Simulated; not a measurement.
# KI (model cell, started as layered BN type): from the cell to its phonons, part 2 of 3

How does KI (model cell, started as layered BN type) vibrate, and is this structure a minimum?

DFT PBEsol, scalar-relativistic, plane waves, PAW; PAW set soft_1.

So far. Step 3 (Tight relaxation): The forces vanish by symmetry and the pressure is 0.004 GPa, within the tolerances set. The cell now holds 53.73 Å³/atom. The relaxed cell has a = 5.975, c = 6.950 Å (conventional setting).

The structure was built from a prototype and need not be the compound's stable phase.

## Step 4: Modes at Γ

The zone centre comes first: it holds the modes that light can see, as far as symmetry allows. The response to a homogeneous field gives the Born charges and the dielectric tensor, and its change with displacement the Raman tensors.

File input.yaml:

```yaml
crystal:
  lattice:
    - [5.9754663732, 0.0, 0.0]
    - [-2.9877331866, 5.1749056787, 0.0]
    - [0.0, 0.0, 6.950124555]
  atoms:
    - { symbol: K, position: [0.3333333333, 0.6666666667, 0.25] }
    - { symbol: K, position: [0.6666666667, 0.3333333333, 0.75] }
    - { symbol: I, position: [0.6666666667, 0.3333333333, 0.25] }
    - { symbol: I, position: [0.3333333333, 0.6666666667, 0.75] }
kpoints:
  mp_grid: { grid: [6, 6, 4] }
hamiltonian:
  xc: pbesol
  pseudopotentials: { kind: paw, paw: { folder: soft_1 }, xc_functional: pbe }
scf:
  occupations: { method: fixed }
output:
  eigenvalues: true
phonons:
  method: dfpt
  dielectric: true
  rigid_motions: translations
  raman: true
```

Run with:

```
dft run input.yaml --threads 4 --pin off --max-ram 10240MiB --backend cpu --events-out ev --progress --plain --runs-dir out
```

Numbers of over 12 decimals in the logs are rounded to 6 here.

Output:

```text
[...]
Crystal: 4 atoms, lattice volume = 214.915 Å³
Basis set: ecut = 420 eV, 4163 PW (Γ), exchange–correlation on 80×80×96 points (8 copies of the dense FFT grid, shifted against one another)
Bands: 32, of which v1, the nominal top of the filled ones, is band 26 counted from 1 (25 counted from 0)
Symmetry: 24 space group operations
k-points: 47 of 144 (irreducible under 2 space group operations, time reversal used)
[...]
SCF iter   1: F=—  HF=-17904.933641 eV  |F-HF|=—  |Δ(HF+E_count)|=         —  Δρ=3.72e-2  dr2=5.74e0  ethr=3.10e-3  ⟨swp⟩=5.8  Hψ=6047  notcnv=0  defer=161
[...]
SCF iter  11: F=-17902.488939 eV  HF=-17902.488939 eV  |F-HF|=4.00e-11  |Δ(HF+E_count)|=  6.04e-10  Δρ=4.63e-8  dr2=5.74e-12  ethr=1.00e-12  ⟨swp⟩=19.1  Hψ=12449  notcnv=0
SCF 1 converged in 11 iterations: F = -17902.488939 eV  dr2 = 5.74e-12
[...]
DFPT response loops at Γ: preconditioner auto → none (the input reference at scf.mixing.eps_inf says where Resta's filter doesn't serve); β = 0.50; Broyden in place of MSR1
── the response to a field inside a basis, on 6×6×4 k-points: an SCF that follows is theirs, and a resumed run solves both again ──
Bands: 27, of which v1, the nominal top of the filled ones, is band 26 counted from 1 (25 counted from 0)
k-points: 24 of 144 (irreducible under 8 space group operations)
[...]
Eigensolver: Dense (24 Hₖ)
SCF iter   1: F=—  HF=-17902.444501 eV  |F-HF|=—  |Δ(HF+E_count)|=         —  Δρ=9.25e-5  dr2=4.82e-6  ethr=1.00e-1
[...]
SCF iter   6: F=-17902.444512 eV  HF=-17902.444512 eV  |F-HF|=7.28e-11  |Δ(HF+E_count)|=  5.71e-10  Δρ=6.18e-8  dr2=2.23e-11  ethr=1.00e-12
SCF 1 converged in 6 iterations: F = -17902.444512 eV  dr2 = 2.23e-11
[...]
SCF converged after 11 iterations
Free energy (F): -17902.488939 eV
[...]
Internal energy: -17902.488939 eV  (E = F + TS)
E sigma→0 (E₀):  -17902.488939 eV
Fermi energy:    0.824679 eV
[...]
--- Band table (eV; the first three rows and the last of 47) ---
  k-point 0: bands = [... 22 lower, 0.2374, 0.5106, 0.5106, 0.8247, 4.6218, 6.6731, 7.0929, 7.0929, ... 2 higher]
  k-point 1: bands = [... 22 lower, 0.2685, 0.4604, 0.4604, 0.5098, 5.0310, 6.5328, 7.3059, 7.3059, ... 2 higher]
  k-point 2: bands = [... 22 lower, 0.3551, 0.3551, 0.3551, 0.3551, 5.8220, 5.8220, 7.7865, 7.7865, ... 2 higher]
  k-point 46: bands = [... 22 lower, 0.1756, 0.4133, 0.5353, 0.5922, 6.1880, 6.3835, 6.8279, 7.5045, ... 2 higher]
--- Phonons (Γ-DFPT): 4 representative perturbations + reference, on 47 of 144 k-points (Σ response iterations 15) ---
  k mesh reduced under 2 symmetry operations, with k and −k counted as one. Each operation leaves every solved perturbation unchanged. A smaller set is not considered because the run solves the response to a homogeneous field
  ASR residual: 7.902e-5 → 0.000e0 eV/Å²; symmetrization residual: 1.783e-5 eV/Å²
  ASR residual per site (eV/Å²): 7.90e-5 7.90e-5 7.76e-5 7.76e-5
  Γ frequencies (cm⁻¹): 0.00 0.00 0.00 29.37 29.37 46.14 100.37 100.37 101.26 101.26 104.23 111.37
  ε∞ (high-frequency dielectric tensor):
        2.378016     0.000000     0.000000
       -0.000000     2.378016    -0.000000
        0.000000    -0.000000     2.576910
  ε⁰ (static dielectric tensor: ions relaxed, cell fixed):
        3.912318    -0.000000    -0.000000
       -0.000000     3.912318    -0.000000
       -0.000000    -0.000000     4.530854
  ε⁰ − ε∞ (ionic part):
        1.534303    -0.000000    -0.000000
       -0.000000     1.534303    -0.000000
       -0.000000    -0.000000     1.953944
  softest optical mode at Γ: 29.37 cm⁻¹; the repairs (sum rule, projections) moved no ω² at Γ by more than (1.43 cm⁻¹)²
  Born effective charges Z* (e; rows j = field, columns β = displacement):
    site 0:
         1.00444   -0.00000    0.00000
        -0.00000    1.00444   -0.00000
         0.00000   -0.00000    1.17705
    site 1:
         1.00444   -0.00000    0.00000
        -0.00000    1.00444   -0.00000
         0.00000   -0.00000    1.17705
    site 2:
        -1.00444    0.00000   -0.00000
        -0.00000   -1.00444    0.00000
        -0.00000    0.00000   -1.17705
    site 3:
        -1.00444   -0.00000   -0.00000
         0.00000   -1.00444    0.00000
        -0.00000    0.00000   -1.17705
  Z* charge neutrality: 3.874e-3 e pre-enforcement
  solved inside a basis spanned on kpoints, on 6×6×4 k-points: ε∞ is read to err by 7.8e-3, Z* by 2.0e-2 e (field_mesh: kpoints solves on kpoints); Z* is corrected for what the basis lacks
  Raman tensors (in the event stream and the table raman_tensors.tsv): an entry may err by 2.6e-2 Å², one of the second-order susceptibility by 7.7e-20 pm/V (basis, points and sum rule); their sum over the sites missed zero by 8.882e-16 Å² ahead of its enforcement
  optical modes at Γ without the LO–TO term, one row a degenerate level:
      ω (cm⁻¹)  modes    IR ((D/Å)²/amu)  static Raman (Å⁴/amu)  depolarisation
         29.37      2             0.0000                 0.6578           0.750
         46.14      1             0.0000                 0.0000               —
        100.37      2             3.1150                 0.0000               —
        101.26      2             0.0000                 4.5896           0.750
        104.23      1             2.1388                 0.0000               —
        111.37      1             0.0000                 0.0000               —
  optical modes at Γ + LO–TO along q̂ = [1.0000, 0.0000, 0.0000]:
      ω (cm⁻¹)  modes    IR ((D/Å)²/amu)  static Raman (Å⁴/amu)  depolarisation
         29.37      2             0.0000                 0.6578           0.750
         46.14      1             0.0000                 0.0000               —
        100.37      1             1.5575                 0.0000               —
        101.26      2             0.0000                 4.5896           0.750
        104.23      1             2.1388                 0.0000               —
        111.37      1             0.0000                 0.0000               —
        128.74      1             1.5575                 0.0000               —
  optical modes at Γ + LO–TO along q̂ = [0.0000, 1.0000, 0.0000]:
      ω (cm⁻¹)  modes    IR ((D/Å)²/amu)  static Raman (Å⁴/amu)  depolarisation
         29.37      2             0.0000                 0.6578           0.750
         46.14      1             0.0000                 0.0000               —
        100.37      1             1.5575                 0.0000               —
        101.26      2             0.0000                 4.5896           0.750
        104.23      1             2.1388                 0.0000               —
        111.37      1             0.0000                 0.0000               —
        128.74      1             1.5575                 0.0000               —
  optical modes at Γ + LO–TO along q̂ = [0.0000, 0.0000, 1.0000]:
      ω (cm⁻¹)  modes    IR ((D/Å)²/amu)  static Raman (Å⁴/amu)  depolarisation
         29.37      2             0.0000                 0.6578           0.750
         46.14      1             0.0000                 0.0000               —
        100.37      2             3.1150                 0.0000               —
        101.26      2             0.0000                 4.5896           0.750
        111.37      1             0.0000                 0.0000               —
        138.20      1             2.1388                 0.0000               —
```

Elapsed: 4.4 min, on 4 threads of Intel Xeon Platinum 8259CL at 2.50GHz (Skylake/Cascade Lake), shared host; peak memory 2.2 GiB.

In the SCF lines HF is the Harris–Foulkes energy and dr2 the Hartree energy of the density residual, in eV; the loop may stop once dr2 is under the threshold and the program's other checks hold. Hψ counts applications of the Hamiltonian.

This step gave:

```yaml
sum_rule_residual_before_enforcement: 7.90e-5 eV/Å²
miss_of_the_charge_sum_rule: 0.003874 e
estimated_error_of_the_dielectric_tensor: 0.007811
estimated_error_of_the_born_charges: 0.01969 e
point_group: 6/mmm
highest_optical_mode_at_the_zone_centre_no_lo_to_term: 111.4 cm⁻¹
lowest_optical_zone_centre_mode: 29.37 cm⁻¹
mean_high_frequency_dielectric_constant: 2.444
largest_born_charge_third_of_the_trace: 1.062 e
mean_static_dielectric_constant: 4.119
top_of_the_zone_centre_spectrum_with_the_field: 138.2 cm⁻¹
```

Without the LO-TO term. Patterns of degenerate modes are one choice out of their space. The modes at Γ (shares of kinetic energy by element, %):

```tsv
mode	frequency (cm⁻¹)	symmetry	K %	I %
1	0.0	acoustic	24	76
2	0.0	acoustic	24	76
3	0.0	acoustic	24	76
4	29.4	E2g	20	80
5	29.4	E2g	20	80
6	46.1	B1g	16	84
7	100.4	E1u	76	24
8	100.4	E1u	76	24
9	101.3	E2g	80	20
10	101.3	E2g	80	20
11	104.2	A2u	76	24
12	111.4	B1g	84	16
```

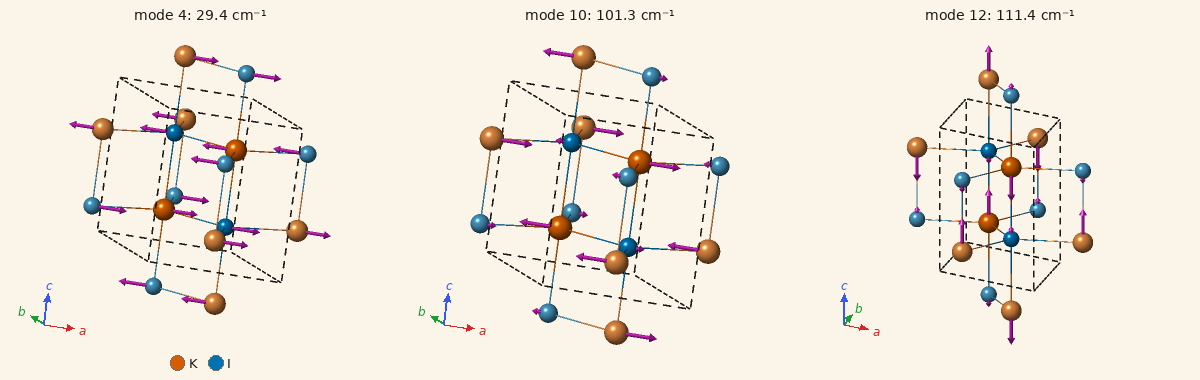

Displacement patterns of modes 4, 10 and 12 at Γ; arrows are exaggerated. Some periodic images of atoms are drawn too.

Optical modes at the zone centre, without and with the macroscopic field of the longitudinal modes; each column is sorted by frequency, so a row need not hold one and the same mode. Modes with and without the field, by row:

```tsv
rank among optical modes	no field (cm⁻¹)	q along (1, 0, 0) (cm⁻¹)	q along (0, 0, 1) (cm⁻¹)
1	29.4	29.4	29.4
2	29.4	29.4	29.4
3	46.1	46.1	46.1
4	100.4	100.4	100.4
5	100.4	101.3	100.4
6	101.3	101.3	101.3
7	101.3	104.2	101.3
8	104.2	111.4	111.4
9	111.4	128.7	138.2
```

Born charge (rows field, columns displacement) (e), principal values of the symmetric part by kind of site:

```tsv
atom	atoms with these values	low	middle	high	mean
K1	2	1.00	1.00	1.18	1.06
I3	2	-1.18	-1.00	-1.00	-1.06
```

In full for K1:

```
1.00 0.00 0.00
0.00 1.00 0.00
0.00 0.00 1.18
```

High-frequency dielectric tensor:

```
2.38 0.00 0.00
0.00 2.38 0.00
0.00 0.00 2.58
```

Static dielectric tensor (ions relaxed, fixed cell):

```
3.91 0.00 0.00
0.00 3.91 0.00
0.00 0.00 4.53
```

Transverse modes. Lines of the infrared spectrum (strongest = 100):

```tsv
position (cm⁻¹)	relative intensity
29	0.0
46	0.0
100	100
101	0.0
104	69
111	0.0
```

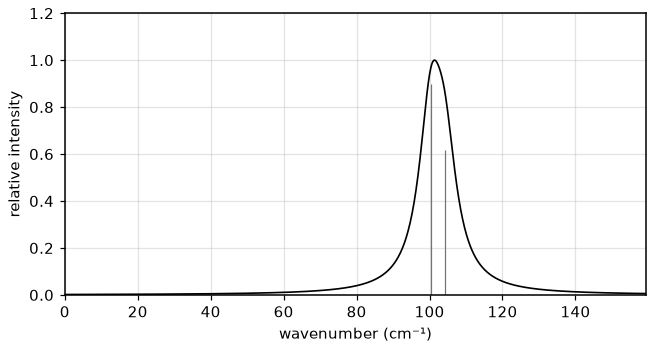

The infrared spectrum, broadened with Lorentzians of width 8 cm⁻¹; bars mark the lines.

Activity x (w_L - w)^4 (n + 1)/w, 532 nm, 300 K; modes without the macroscopic field alone. Lines of the Raman spectrum (strongest = 100):

```tsv
position (cm⁻¹)	relative intensity
29	100
46	0.0
100	0.0
101	68
104	0.0
111	0.0
```

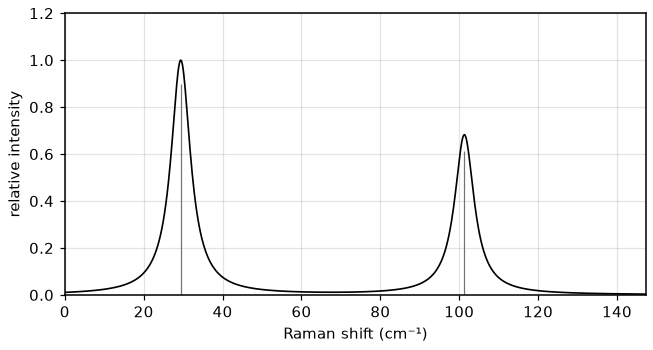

The Raman spectrum, broadened with Lorentzians of width 6 cm⁻¹; bars mark the lines.

Before it was imposed, the acoustic sum rule was missed by 7.9e-5 eV/Å² and the charge sum rule by 0.0039 e. Small misses are needed for a sound result but don't prove that mesh and cutoff are converged. The lowest optical mode is real, 29.4 cm⁻¹.

## Step 5: Phonons on a q mesh

Stability and thermal properties need the whole zone. Linear response on a 2×2×2 q mesh gives force constants as far as a supercell of that size would, and the tensors from the zone-centre run are typed in so that the long-range dipole term is interpolated apart.

input.yaml, the sections that differ from step 4:

```yaml
phonons:
  method: dfpt
  qmesh: [2, 2, 2]
  temperatures: { t_max: 1000, t_step: 50 }
  qpath:
    path:
      - [[0.0, 0.0, 0.0], [0.5, 0.0, 0.0], [0.33333333, 0.33333333, 0.0], [0.0, 0.0, 0.0], [0.0, 0.0, 0.5], [0.5, 0.0, 0.5], [0.33333333, 0.33333333, 0.5], [0.0, 0.0, 0.5]]
      - [[0.5, 0.0, 0.5], [0.5, 0.0, 0.0]]
      - [[0.33333333, 0.33333333, 0.5], [0.33333333, 0.33333333, 0.0]]
    npoints: 10
  non_analytic_term:
    high_frequency_dielectric_tensor: [[2.378, 0.0, 0.0], [0.0, 2.378, 0.0], [0.0, 0.0, 2.5769]]
    born_effective_charges:
      - { species: K, tensor: [[1.0044, 0.0, 0.0], [0.0, 1.0044, 0.0], [0.0, 0.0, 1.1771]] }
      - { species: K, tensor: [[1.0044, 0.0, 0.0], [0.0, 1.0044, 0.0], [0.0, 0.0, 1.1771]] }
      - { species: I, tensor: [[-1.0044, 0.0, 0.0], [0.0, -1.0044, 0.0], [0.0, 0.0, -1.1771]] }
      - { species: I, tensor: [[-1.0044, 0.0, 0.0], [0.0, -1.0044, 0.0], [0.0, 0.0, -1.1771]] }
    source: "zone-centre run at this cell"
# crystal, kpoints, hamiltonian, scf, output: as in step 4
```

Output:

```text
Warning: phonons: the dynamical matrix that this run interpolates holds no multipole term above the dipole-dipole one, and a site of this crystal is no centre of inversion, so its interpolated transverse optical and acoustic branches and sound speeds can stay off near Gamma, and the density of states and the thermodynamics with them. What a run solves at a wave vector of phonons.qpoints, Gamma apart, where the deck admits one, is free of this, and under fd what a larger phonons.supercell samples
[...]
Crystal: 4 atoms, lattice volume = 214.915 Å³
Basis set: ecut = 420 eV, 4163 PW (Γ), exchange–correlation on 80×80×96 points (8 copies of the dense FFT grid, shifted against one another)
Bands: 32, of which v1, the nominal top of the filled ones, is band 26 counted from 1 (25 counted from 0)
Symmetry: 24 space group operations
k-points: 21 of 144
[...]
SCF iter   1: F=—  HF=-17904.933812 eV  |F-HF|=—  |Δ(HF+E_count)|=         —  Δρ=3.72e-2  dr2=5.74e0  ethr=3.10e-3  ⟨swp⟩=5.7  Hψ=2741  notcnv=0  defer=73
[...]
SCF iter  11: F=-17902.488939 eV  HF=-17902.488939 eV  |F-HF|=4.37e-11  |Δ(HF+E_count)|=  5.97e-10  Δρ=4.53e-8  dr2=5.65e-12  ethr=1.00e-12  ⟨swp⟩=16.7  Hψ=5892  notcnv=0
SCF 1 converged in 11 iterations: F = -17902.488939 eV  dr2 = 5.65e-12
[...]
NSCF: frozen V_eff on 21 k-points
[...]
DFPT response loops at q = (0, 0, 0) (fractional): preconditioner auto → none (the input reference at scf.mixing.eps_inf says where Resta's filter doesn't serve); β = 0.50; Broyden in place of MSR1
[...]
SCF converged after 11 iterations
Free energy (F): -17902.488939 eV
[...]
Internal energy: -17902.488939 eV  (E = F + TS)
E sigma→0 (E₀):  -17902.488939 eV
Fermi energy:    0.824679 eV
[...]
--- Band table (eV; the first three rows and the last of 21) ---
  k-point 0: bands = [... 22 lower, 0.2374, 0.5106, 0.5106, 0.8247, 4.6218, 6.6731, 7.0929, 7.0929, ... 2 higher]
  k-point 1: bands = [... 22 lower, 0.2685, 0.4604, 0.4604, 0.5098, 5.0310, 6.5328, 7.3059, 7.3059, ... 2 higher]
  k-point 2: bands = [... 22 lower, 0.3551, 0.3551, 0.3551, 0.3551, 5.8220, 5.8220, 7.7865, 7.7865, ... 2 higher]
  k-point 20: bands = [... 22 lower, 0.2932, 0.2932, 0.5882, 0.5882, 6.4803, 6.4803, 7.3166, 7.3166, ... 2 higher]
--- Phonons (Γ-DFPT): 4 representative perturbations + reference (Σ response iterations 15) ---
  ASR residual: 8.421e-5 → 0.000e0 eV/Å²; symmetrization residual: 1.166e-5 eV/Å²
  ASR residual per site (eV/Å²): 7.10e-5 7.10e-5 8.42e-5 8.42e-5
[...]
--- Phonons (arbitrary-q DFPT): 4 irreducible q on the 2×2×2 mesh ---
  q = [0.0000, 0.0000, 0.0000] (star 1, of the zone-centre solve; hermiticity 1.57e-5, symmetrization 4.20e-11): -0.00 -0.00 0.00 29.37 29.37 46.14 100.37 100.37 101.26 101.26 104.23 111.37
  q = [0.0000, 0.0000, -0.5000] (star 1, 4 solved perturbations in 120 linear systems a pass and spin channel, the states on 39 of 144 k-point pairs; hermiticity 1.61e-5, symmetrization 1.09e-8): 21.82 21.82 21.82 21.82 61.63 61.63 101.04 101.04 101.04 101.04 115.27 115.27
  q = [0.0000, -0.5000, 0.0000] (star 3, 6 solved perturbations on 39 of 144 k-point pairs; hermiticity 5.67e-5, symmetrization 3.00e-5): 8.54 27.01 35.61 37.02 50.47 59.94 97.82 101.54 105.99 106.33 106.66 108.96
[...]
sum rule: each row above includes the acoustic sum rule's correction from the zone centre's row sums; it moved no ω² by more than (0.70 cm⁻¹)²
  mesh force constants: q→R imaginary residual 1.27e-17; ASR residual 8.421e-5 → 0.000e0 eV/Å²; symmetrization residual 2.442e-15 eV/Å²
  interpolated dispersion: 94 rows × 12 modes
  density of states and harmonic sums: on the 12×12×10 q-mesh, interpolated from the force constants of a 2×2×2 supercell (with the dipole–dipole term of supplied tensors)
  largest difference from the sums on the solved wave vectors: F 8.95e-2 eV, S 1.22e-4 and C_V 3.21e-5 eV/K
  zero-point energy: 0.053691 eV/cell   skipped modes (ω ≤ 0): 3   left out of the sums: 1.74e-4 of the cell's modes: C_V's classical limit lies that fraction below 3 k_B per atom; for a crystal, a wire or a layer, F and S can be off by more, and a phonons.interpolated_qmesh denser along its periods is the remedy for the sampling
```

The job ended after 2.3 min (4 threads; peak memory 1.2 GiB; 8.6 min of CPU time).

Numbers from this step:

| Item | Value |
| --- | --- |
| sum-rule residual before enforcement | 8.42e-5 eV/Å² |
| lowest frequency on the path | 0 cm⁻¹ |
| highest frequency on the path or at a solved wavevector | 138.2 cm⁻¹ |
| mean frequency | 72.2 cm⁻¹ |
| Debye temperature (second moment) | 149 K |
| logarithmic mean frequency | 61.5 cm⁻¹ |
| lowest mode on the q mesh (acoustic modes at Γ apart) | 8.54 cm⁻¹ |
| zero-point energy per atom | 13.42 meV |
| heat capacity at 300 K | 24.64 J/(mol atoms K) |
| vibrational entropy at 300 K | 55.54 J/(mol atoms K) |
| edges of the widest gap between branches, on path and mesh | 64.2, 85.7 cm⁻¹ |

Frequencies (cm⁻¹) solved at each irreducible wavevector; negative means imaginary. Frequencies by wavevector, by row:

```tsv
q in reciprocal lattice units	star	mode 1	mode 2	mode 3	mode 4	mode 10	mode 11	mode 12
0 0 0	1	0	0	0	29.4	101.3	104.2	111.4
0 0 -0.5	1	21.8	21.8	21.8	21.8	101	115.3	115.3
0 -0.5 0	3	8.5	27	35.6	37	106.3	106.7	109
0 -0.5 -0.5	3	27.2	27.2	50.5	50.5	99.9	120.5	120.5
```

Interpolated from a 2×2×2 q mesh, with the LO-TO term (at Γ the limit along the path; where Γ stands inside the path, tables give the limit on arrival). Phonon branches along the path, in cm⁻¹:

```tsv
point	branch 1	branch 2	branch 3	branch 4	branch 9	branch 10	branch 11	branch 12
Γ	0	0	0	29	101	104	111	129
M	8	27	36	37	106	106	107	109
K	21	32	32	50	104	106	108	108
Γ	0	0	0	29	101	104	111	129
A	22	22	22	22	101	101	115	115
L	27	27	50	50	100	100	120	120
H	39	39	50	50	105	105	118	118
A	22	22	22	22	101	101	115	115
jump to L	27	27	50	50	100	100	120	120
M	8	27	36	37	106	106	107	109
jump to H	39	39	50	50	105	105	118	118
K	21	32	32	50	104	106	108	108
```

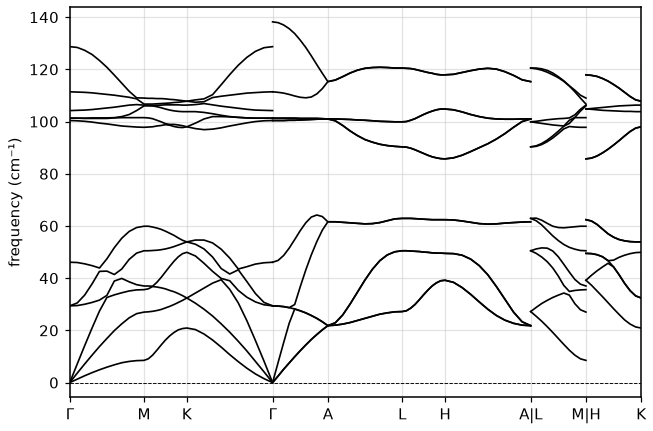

Phonon branches along the path.

(Part 2 of 3 ends here.)

[Logs are printed without paths, hosts, clocks, repeated set-up lines and the standing remarks that a program may print on its own settings, such as how far it seeks lower states.]

[Hosts, paths, dates, database ids (printed as entryN), source tags and the programs' standing remarks are cut or masked in the printed files.]
